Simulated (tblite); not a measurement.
**Run report: Si4N3H12Br, geometry relaxation (part 1 of 2)**

The run: geometry relaxation of Si4N3H12Br. Method and program: GFN2-xTB geometry optimisation, gas phase (tblite 0.8.0).

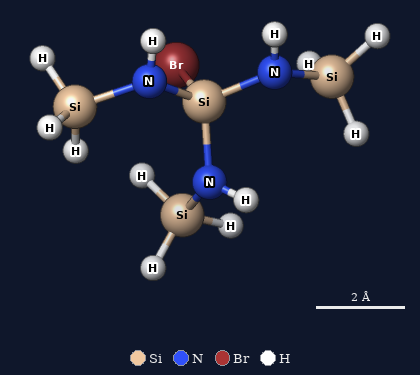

**Figure 1.** The structure as given in the input (ball-and-stick view, seen at a tilt).

**Input file**
```
{"job": {"kind": "relax", "xc": "GFN2-xTB", "basis": "xTB"}, "charge": 0, "multiplicity": 1}
Si     1.997228     0.695080     2.145912
N      0.805944     1.022838     0.797482
Si    -0.096605    -0.452705     0.134837
N      0.046867    -0.471662    -1.665094
Si     1.705719    -0.858814    -2.320870
N     -1.866535    -0.354902     0.600463
Si    -2.187147    -0.357836     2.402687
Br     0.834474    -2.360977     1.043970
H      3.302966     0.606118     1.586143
H      1.661887    -0.542731     2.784724
H      1.925609     1.747653     3.084949
H      1.078703     1.710174     0.111476
H     -0.748189    -0.870442    -2.201232
H      2.522287     0.299396    -2.275990
H      2.315572    -1.884991    -1.566091
H      1.593568    -1.278323    -3.677816
H     -2.515300    -0.876749     0.027469
H     -3.205990     0.594883     2.678044
H     -1.019715    -0.054849     3.111815
H     -2.663661    -1.628212     2.747952
```

The first line tells a small driver script what to run in tblite; the rest is the geometry in Å.

Launch command:
```bash
OMP_NUM_THREADS=1 python <driver script> task.json out
```

**What the program printed**
```
step      E/eV     max force
  0    -708.59767    2.780
  1    -709.12112    1.485
  2    -709.43665    1.017
  3    -709.52664    0.862
  4    -709.62805    0.817
  5    -709.70045    0.764
  6    -709.74762    0.841
  7    -709.77514    0.804
  8    -709.81431    0.556
  9    -709.84872    0.660
 10    -709.87966    0.451
 11    -709.89820    0.440
 12    -709.91529    0.402
 13    -709.93418    0.342
 14    -709.94986    0.286
 15    -709.96046    0.302
 16    -709.96959    0.280
 17    -709.97826    0.219
 18    -709.98838    0.258
 19    -709.99868    0.277
 20    -710.00691    0.299
 21    -710.01269    0.175
 22    -710.01670    0.127
 23    -710.01994    0.147
 24    -710.02307    0.147
 25    -710.02680    0.164
 26    -710.03131    0.203
 27    -710.03516    0.131
 28    -710.03777    0.112
 29    -710.03955    0.124
 30    -710.04103    0.114
 31    -710.04308    0.088
 32    -710.04503    0.091
 33    -710.04644    0.076
 34    -710.04749    0.064
 35    -710.04847    0.059
 36    -710.04949    0.059
 37    -710.05052    0.069
 38    -710.05153    0.083
 39    -710.05249    0.073
 40    -710.05342    0.058
 41    -710.05439    0.072
 42    -710.05549    0.087
 43    -710.05678    0.105
 44    -710.05812    0.088
 45    -710.05923    0.060
 46    -710.05989    0.048
 47    -710.06026    0.039
 48    -710.06062    0.054
 49    -710.06119    0.073
 50    -710.06207    0.076
 51    -710.06306    0.066
 52    -710.06370    0.045
 53    -710.06402    0.037
 54    -710.06432    0.040
 55    -710.06484    0.056
 56    -710.06561    0.070
 57    -710.06645    0.066
 58    -710.06707    0.048
 59    -710.06751    0.055
 60    -710.06801    0.055
 61    -710.06873    0.060
 62    -710.06945    0.055
 63    -710.06992    0.041
 64    -710.07022    0.031
 65    -710.07043    0.039
 66    -710.07069    0.044
 67    -710.07105    0.042
 68    -710.07137    0.053
 69    -710.07163    0.038
 70    -710.07180    0.034
 71    -710.07200    0.030
 72    -710.07229    0.035
 73    -710.07284    0.056
 74    -710.07359    0.066
 75    -710.07438    0.052
 76    -710.07491    0.045
 77    -710.07520    0.044
 78    -710.07556    0.042
 79    -710.07623    0.068
 80    -710.07706    0.101
 81    -710.07839    0.091
 82    -710.07990    0.085
 83    -710.08130    0.091
 84    -710.08189    0.064
 85    -710.08293    0.068
 86    -710.08400    0.124
 87    -710.08503    0.117
 88    -710.08647    0.105
 89    -710.08973    0.110
 90    -710.09126    0.126
 91    -710.09263    0.125
 92    -710.09330    0.175
 93    -710.09423    0.087
 94    -710.09512    0.076
 95    -710.09685    0.087
 96    -710.09773    0.079
 97    -710.09843    0.068
 98    -710.09899    0.063
 99    -710.09958    0.094
100    -710.10031    0.068
101    -710.10143    0.052
102    -710.10202    0.054
103    -710.10263    0.057
104    -710.10330    0.059
105    -710.10407    0.070
106    -710.10454    0.070
107    -710.10485    0.056
108    -710.10523    0.037
109    -710.10552    0.040
110    -710.10586    0.038
111    -710.10631    0.050
112    -710.10696    0.066
113    -710.10760    0.064
114    -710.10812    0.062
115    -710.10859    0.063
116    -710.10903    0.057
117    -710.10963    0.060
118    -710.11038    0.060
119    -710.11120    0.066
120    -710.11178    0.087
121    -710.11236    0.085
122    -710.11283    0.057
123    -710.11344    0.051
124    -710.11385    0.066
125    -710.11473    0.069
126    -710.11542    0.053
127    -710.11594    0.050
128    -710.11629    0.041
129    -710.11665    0.072
130    -710.11707    0.049
131    -710.11760    0.037
132    -710.11798    0.042
133    -710.11833    0.041
134    -710.11868    0.047
135    -710.11901    0.049
136    -710.11936    0.069
137    -710.11975    0.058
138    -710.12013    0.053
139    -710.12047    0.055
140    -710.12076    0.053
141    -710.12104    0.040
142    -710.12132    0.036
143    -710.12156    0.028
144    -710.12177    0.033
145    -710.12195    0.034
146    -710.12212    0.033
147    -710.12229    0.027
148    -710.12241    0.021
149    -710.12251    0.024
150    -710.12264    0.029
151    -710.12285    0.039
152    -710.12311    0.037
153    -710.12334    0.029
154    -710.12349    0.024
155    -710.12361    0.024
156    -710.12376    0.027
157    -710.12395    0.029
158    -710.12413    0.036
159    -710.12427    0.033
160    -710.12441    0.022
161    -710.12456    0.024
162    -710.12469    0.024
163    -710.12477    0.022
164    -710.12482    0.016
165    -710.12487    0.018
166    -710.12493    0.021
167    -710.12500    0.024
168    -710.12508    0.024
169    -710.12515    0.018
170    -710.12522    0.017
171    -710.12528    0.019
172    -710.12533    0.018
173    -710.12535    0.011
174    -710.12537    0.010
175    -710.12540    0.012
176    -710.12542    0.014
177    -710.12544    0.010
178    -710.12545    0.008
```

**Trajectory as extended XYZ (Å, eV, eV/Å), 24 of the 27 frames kept, from step=0 to step=178**
```
20
Properties=species:S:1:pos:R:3:forces:R:3 step=0 energy=-708.59767
Si    1.9972    0.6951    2.1459   -1.3970   0.2240  -1.6680
N     0.8059    1.0228    0.7975   -0.0600  -2.7240   0.5520
Si   -0.0966   -0.4527    0.1348   -0.9450   1.6640  -0.5690
N     0.0469   -0.4717   -1.6651    0.7530  -0.8590   0.7120
Si    1.7057   -0.8588   -2.3209   -2.1080   0.4490   0.4340
N    -1.8665   -0.3549    0.6005    2.1870  -0.1470   1.2230
Si   -2.1871   -0.3578    2.4027   -0.1050   0.3780  -2.6340
Br    0.8345   -2.3610    1.0440   -0.5960   0.4490  -0.6220
H     3.3030    0.6061    1.5861    0.8430  -0.0590  -0.4160
H     1.6619   -0.5427    2.7847   -0.0880  -0.1750   0.4210
H     1.9256    1.7477    3.0849   -0.1860   0.9310   0.6200
H     1.0787    1.7102    0.1115   -0.1170  -0.2100   0.0870
H    -0.7482   -0.8704   -2.2012    0.9540   0.4880   0.7810
H     2.5223    0.2994   -2.2760    0.4020   0.9580   0.1830
H     2.3156   -1.8850   -1.5661    0.4610  -0.8330   0.6000
H     1.5936   -1.2783   -3.6778   -0.3450  -0.2120  -0.7340
H    -2.5153   -0.8767    0.0275    0.2010   0.1260   0.1310
H    -3.2060    0.5949    2.6780   -0.6270   0.6890  -0.0200
H    -1.0197   -0.0548    3.1118    1.2510   0.3430   0.5800
H    -2.6637   -1.6282    2.7480   -0.4770  -1.4810   0.3390
20
Properties=species:S:1:pos:R:3:forces:R:3 step=7 energy=-709.77514
Si    1.9782    0.7062    2.1093    0.0790  -0.0500   0.0660
N     0.8581    0.8246    0.7858    0.0380  -0.0250  -0.0680
Si   -0.1083   -0.4273    0.1124   -0.0110   0.1980  -0.0150
N     0.1254   -0.5354   -1.5948   -0.1090   0.0660   0.0850
Si    1.6843   -0.8564   -2.3061   -0.0840   0.0100   0.0030
N    -1.7382   -0.3912    0.6766    0.0330   0.0680  -0.1060
Si   -2.1884   -0.3669    2.3619   -0.0300   0.0350  -0.1000
Br    0.7060   -2.2949    0.9185    0.1450  -0.7670   0.1930
H     3.3177    0.6180    1.5422    0.1720   0.0430  -0.0790
H     1.6582   -0.5023    2.8354    0.0030  -0.0950   0.2150
H     1.8708    1.8161    3.0467   -0.1400   0.2540  -0.1200
H     1.0039    1.6155    0.1810   -0.1020   0.0180   0.0450
H    -0.6842   -0.8131   -2.1192    0.0120   0.0700  -0.0810
H     2.4817    0.3625   -2.2380   -0.0200   0.1670   0.0720
H     2.3265   -1.9153   -1.5491    0.1750  -0.1340   0.0190
H     1.4963   -1.2700   -3.6901   -0.2170   0.0370  -0.0310
H    -2.4203   -0.8007    0.0593   -0.0240   0.1400  -0.0100
H    -3.2241    0.6377    2.6035   -0.0140   0.0370  -0.1890
H    -0.9806   -0.0330    3.0901    0.1460   0.0720   0.0940
H    -2.6754   -1.6913    2.7257   -0.0520  -0.1430   0.0050
20
Properties=species:S:1:pos:R:3:forces:R:3 step=14 energy=-709.94986
Si    2.0195    0.7001    2.1349    0.0740   0.0280  -0.0050
N     0.9279    0.7196    0.7868    0.0910  -0.1080   0.1770
Si   -0.0510   -0.5354    0.1573   -0.1310   0.0750  -0.0450
N     0.1309   -0.5440   -1.5454    0.1140  -0.1420  -0.2210
Si    1.6745   -0.8498   -2.2832   -0.0270   0.0530  -0.1270
N    -1.6792   -0.3719    0.6738   -0.1330  -0.0640   0.2070
Si   -2.1682   -0.3755    2.3453   -0.1160   0.0900  -0.0470
Br    0.6534   -2.4969    0.8989    0.0880  -0.0370   0.1110
H     3.3652    0.6494    1.5329   -0.0710  -0.0070   0.2020
H     1.6926   -0.4730    2.9469    0.1250   0.1020  -0.0380
H     1.7823    1.9283    2.9072    0.0450  -0.0520  -0.0890
H     0.9270    1.5745    0.2563   -0.0660  -0.0890  -0.0230
H    -0.6661   -0.7486   -2.1170   -0.1450   0.0220   0.0870
H     2.4153    0.4103   -2.1873    0.0230  -0.0350  -0.0020
H     2.3900   -1.9261   -1.5947    0.0000   0.0590  -0.0760
H     1.3403   -1.2256   -3.6602    0.0230   0.0550   0.0880
H    -2.3980   -0.6829    0.0459   -0.0030   0.0620  -0.1690
H    -3.2205    0.6490    2.4568    0.0990  -0.1370  -0.0390
H    -0.9709   -0.0062    3.0954   -0.0730  -0.0250   0.0240
H    -2.6772   -1.7124    2.7002    0.0840   0.1520  -0.0150
20
Properties=species:S:1:pos:R:3:forces:R:3 step=21 energy=-710.01269
Si    2.0516    0.7103    2.1519    0.0650  -0.0420   0.0110
N     0.9610    0.6071    0.8112    0.0680  -0.0150   0.0820
Si   -0.0473   -0.6166    0.1690    0.0720  -0.1350   0.0850
N     0.1161   -0.6259   -1.5337    0.0810  -0.0570  -0.0420
Si    1.6594   -0.8248   -2.3048   -0.0940   0.0010  -0.0480
N    -1.6745   -0.4084    0.6590    0.0130   0.0250   0.1050
Si   -2.1708   -0.3578    2.3219   -0.0980  -0.0190  -0.0580
Br    0.6589   -2.5664    0.9395    0.0330   0.0720   0.0400
H     3.4241    0.6635    1.6353    0.0030   0.0190   0.0050
H     1.7893   -0.4264    3.0205   -0.0060  -0.0250   0.0820
H     1.7616    1.9938    2.7948    0.0200   0.0060   0.0300
H     0.8585    1.4728    0.3147    0.0080   0.1210  -0.0940
H    -0.7208   -0.7011   -2.0805    0.0340  -0.0190  -0.0470
H     2.4049    0.4330   -2.1664   -0.0790  -0.0400  -0.0490
H     2.4319   -1.8958   -1.6754   -0.0490   0.0120  -0.0150
H     1.2655   -1.1757   -3.6661    0.0730   0.0670  -0.0620
H    -2.3873   -0.5617   -0.0297   -0.0760   0.0210  -0.0200
H    -3.2362    0.6432    2.3635   -0.0070   0.0130   0.0140
H    -1.0057    0.0038    3.1232   -0.0230   0.0540  -0.0580
H    -2.6525   -1.6841    2.7030   -0.0390  -0.0600   0.0400
20
Properties=species:S:1:pos:R:3:forces:R:3 step=35 energy=-710.04847
Si    2.0800    0.6990    2.1755   -0.0090   0.0300   0.0460
N     0.9960    0.5753    0.8245    0.0240   0.0440  -0.0020
Si   -0.0211   -0.6561    0.1936    0.0100   0.0040   0.0340
N     0.1172   -0.7396   -1.5161   -0.0170  -0.0040   0.0190
Si    1.6332   -0.8277   -2.3518   -0.0310   0.0030   0.0030
N    -1.6603   -0.4444    0.6662   -0.0050  -0.0030  -0.0230
Si   -2.2178   -0.3696    2.3078    0.0020   0.0120  -0.0300
Br    0.7183   -2.5566    1.0382   -0.0100   0.0400  -0.0130
H     3.4551    0.6654    1.6706    0.0200  -0.0200  -0.0230
H     1.8245   -0.3957    3.1003   -0.0190  -0.0310   0.0060
H     1.7868    1.9975    2.7925    0.0070  -0.0050   0.0000
H     0.8968    1.4488    0.3324   -0.0110  -0.0450  -0.0370
H    -0.7265   -0.6994   -2.0575    0.0240  -0.0060   0.0220
H     2.3290    0.4563   -2.2189    0.0150   0.0010   0.0260
H     2.4100   -1.9055   -1.7466    0.0220   0.0190  -0.0320
H     1.2777   -1.0837   -3.7437   -0.0450  -0.0160  -0.0130
H    -2.3617   -0.4792   -0.0534    0.0410  -0.0110   0.0300
H    -3.2922    0.6248    2.3221   -0.0110  -0.0190  -0.0310
H    -1.0618    0.0632    3.0876   -0.0270  -0.0070   0.0230
H    -2.6958   -1.6897    2.7277    0.0180   0.0170  -0.0060
20
Properties=species:S:1:pos:R:3:forces:R:3 step=42 energy=-710.05549
Si    2.0927    0.7016    2.1957   -0.0510  -0.0050  -0.0490
N     1.0202    0.5736    0.8352   -0.0600  -0.0210  -0.0590
Si    0.0054   -0.6644    0.2158   -0.0420  -0.0240  -0.0250
N     0.1191   -0.7799   -1.4946    0.0120   0.0340   0.0080
Si    1.6139   -0.8217   -2.3668    0.0410  -0.0130  -0.0080
N    -1.6393   -0.4538    0.6665   -0.0050   0.0310   0.0120
Si   -2.2278   -0.3627    2.2942   -0.0100  -0.0250   0.0400
Br    0.7339   -2.5576    1.0719    0.0210  -0.0030   0.0050
H     3.4570    0.6475    1.6706    0.0820  -0.0100   0.0150
H     1.8196   -0.3862    3.1232   -0.0090  -0.0270   0.0130
H     1.7976    2.0027    2.7959    0.0140   0.0570   0.0360
H     0.9204    1.4306    0.3156    0.0490   0.0090   0.0240
H    -0.7292   -0.6995   -2.0241   -0.0050  -0.0100   0.0310
H     2.3043    0.4651   -2.2161   -0.0040  -0.0080   0.0020
H     2.4258   -1.8991   -1.8087    0.0040   0.0110  -0.0100
H     1.2280   -1.0585   -3.7552   -0.0360   0.0060   0.0050
H    -2.3262   -0.4593   -0.0668    0.0220  -0.0200   0.0160
H    -3.3298    0.5994    2.2667    0.0060   0.0220  -0.0240
H    -1.0971    0.0857    3.1059   -0.0540   0.0070  -0.0220
H    -2.7008   -1.6804    2.7259    0.0270  -0.0100  -0.0080
20
Properties=species:S:1:pos:R:3:forces:R:3 step=49 energy=-710.06119
Si    2.0975    0.7039    2.2013    0.0030  -0.0200  -0.0060
N     1.0300    0.5726    0.8368    0.0080   0.0110  -0.0100
Si    0.0172   -0.6751    0.2309    0.0320   0.0660  -0.0040
N     0.1258   -0.7958   -1.4795    0.0000   0.0150   0.0540
Si    1.6021   -0.8192   -2.3831    0.0280   0.0010   0.0060
N    -1.6268   -0.4486    0.6744    0.0410  -0.0130  -0.0170
Si   -2.2503   -0.3620    2.2877    0.0260  -0.0240   0.0320
Br    0.7605   -2.5544    1.1027   -0.0030  -0.0140  -0.0110
H     3.4707    0.6269    1.6919    0.0130   0.0030   0.0220
H     1.8098   -0.3802    3.1318   -0.0110   0.0050  -0.0010
H     1.8224    2.0103    2.8066    0.0060   0.0090  -0.0140
H     0.9621    1.4216    0.2985    0.0080  -0.0360   0.0150
H    -0.7335   -0.7114   -1.9886   -0.0180  -0.0210  -0.0340
H     2.2870    0.4693   -2.2171   -0.0030  -0.0080  -0.0220
H     2.4442   -1.8944   -1.8651   -0.0280   0.0060  -0.0080
H     1.1707   -1.0342   -3.7626   -0.0020   0.0100   0.0150
H    -2.2991   -0.4593   -0.0705   -0.0440  -0.0200  -0.0180
H    -3.3595    0.5859    2.2119   -0.0450   0.0200   0.0020
H    -1.1494    0.1147    3.1191   -0.0050   0.0260   0.0070
H    -2.6938   -1.6875    2.7236   -0.0060  -0.0140  -0.0060
20
Properties=species:S:1:pos:R:3:forces:R:3 step=56 energy=-710.06561
Si    2.1057    0.7023    2.2085    0.0530  -0.0080   0.0180
N     1.0481    0.5860    0.8359    0.0240  -0.0280   0.0440
Si    0.0235   -0.6534    0.2397   -0.0080  -0.0290  -0.0260
N     0.1298   -0.7694   -1.4691    0.0070   0.0220  -0.0670
Si    1.5981   -0.8137   -2.3875   -0.0530   0.0050   0.0000
N    -1.6237   -0.4473    0.6800   -0.0090   0.0110   0.0270
Si   -2.2618   -0.3620    2.2909   -0.0260   0.0310  -0.0420
Br    0.7727   -2.5410    1.0981   -0.0050  -0.0080  -0.0010
H     3.4899    0.6096    1.7224   -0.0540  -0.0080   0.0280
H     1.7806   -0.3825    3.1272    0.0080   0.0340   0.0020
H     1.8507    2.0147    2.8116   -0.0040  -0.0080  -0.0150
H     1.0098    1.4237    0.2813   -0.0010   0.0360  -0.0260
H    -0.7328   -0.7521   -1.9813    0.0050  -0.0150   0.0250
H     2.2905    0.4700   -2.2368    0.0180   0.0110   0.0030
H     2.4356   -1.9006   -1.8908    0.0000  -0.0080   0.0060
H     1.1365   -1.0209   -3.7579    0.0100  -0.0010  -0.0100
H    -2.2985   -0.5018   -0.0631    0.0200  -0.0030   0.0190
H    -3.3922    0.5669    2.1930    0.0200  -0.0420   0.0140
H    -1.1862    0.1528    3.1345   -0.0130  -0.0070  -0.0170
H    -2.6886   -1.6984    2.7142    0.0090   0.0150   0.0180
20
Properties=species:S:1:pos:R:3:forces:R:3 step=63 energy=-710.06992
Si    2.1267    0.7008    2.2315   -0.0240   0.0140   0.0080
N     1.0919    0.5721    0.8418   -0.0010  -0.0020  -0.0120
Si    0.0485   -0.6533    0.2486   -0.0180  -0.0030   0.0180
N     0.1313   -0.7385   -1.4647   -0.0240   0.0130   0.0160
Si    1.5763   -0.7962   -2.4157   -0.0010   0.0110   0.0060
N    -1.6003   -0.4446    0.6896   -0.0220   0.0140  -0.0100
Si   -2.2865   -0.3542    2.2787    0.0040  -0.0230   0.0140
Br    0.7842   -2.5502    1.1053    0.0000   0.0110  -0.0160
H     3.5180    0.5758    1.7873    0.0060  -0.0210  -0.0120
H     1.7635   -0.3529    3.1690   -0.0080   0.0030   0.0210
H     1.8797    2.0346    2.7868   -0.0030   0.0030   0.0080
H     1.0722    1.4041    0.2755    0.0000  -0.0090  -0.0040
H    -0.7442   -0.8135   -1.9489    0.0060  -0.0130  -0.0050
H     2.2875    0.4767   -2.2571   -0.0040  -0.0050  -0.0020
H     2.4150   -1.8976   -1.9507    0.0070  -0.0120  -0.0090
H     1.0807   -0.9846   -3.7769    0.0160   0.0020  -0.0090
H    -2.2671   -0.5267   -0.0578    0.0110   0.0080  -0.0220
H    -3.4578    0.5144    2.1470    0.0120   0.0010  -0.0190
H    -1.2544    0.2109    3.1395    0.0320   0.0230   0.0100
H    -2.6773   -1.6943    2.7222    0.0110  -0.0160   0.0170
20
Properties=species:S:1:pos:R:3:forces:R:3 step=70 energy=-710.07180
Si    2.1237    0.7021    2.2385   -0.0190  -0.0010   0.0010
N     1.1000    0.5688    0.8409   -0.0120   0.0130  -0.0050
Si    0.0464   -0.6475    0.2496    0.0080   0.0010  -0.0100
N     0.1243   -0.7122   -1.4656    0.0160  -0.0080  -0.0010
Si    1.5697   -0.7917   -2.4162    0.0170   0.0010  -0.0100
N    -1.6013   -0.4349    0.6904    0.0010  -0.0240  -0.0120
Si   -2.2844   -0.3576    2.2818    0.0050   0.0060  -0.0030
Br    0.7827   -2.5502    1.0933    0.0000  -0.0010  -0.0010
H     3.5140    0.5552    1.7977    0.0080  -0.0070  -0.0010
H     1.7526   -0.3394    3.1873   -0.0200  -0.0020   0.0090
H     1.8817    2.0403    2.7857    0.0030   0.0020  -0.0010
H     1.0852    1.3979    0.2703    0.0080  -0.0010   0.0020
H    -0.7474   -0.8396   -1.9458    0.0000  -0.0100  -0.0030
H     2.2901    0.4752   -2.2607   -0.0050   0.0060   0.0170
H     2.4066   -1.9008   -1.9625   -0.0090  -0.0030   0.0020
H     1.0853   -0.9789   -3.7818   -0.0100   0.0030   0.0020
H    -2.2607   -0.5321   -0.0621   -0.0240   0.0200   0.0140
H    -3.4623    0.4989    2.1370   -0.0060   0.0020   0.0010
H    -1.2553    0.2277    3.1353    0.0100   0.0020  -0.0020
H    -2.6632   -1.6983    2.7376    0.0280   0.0020   0.0010
```
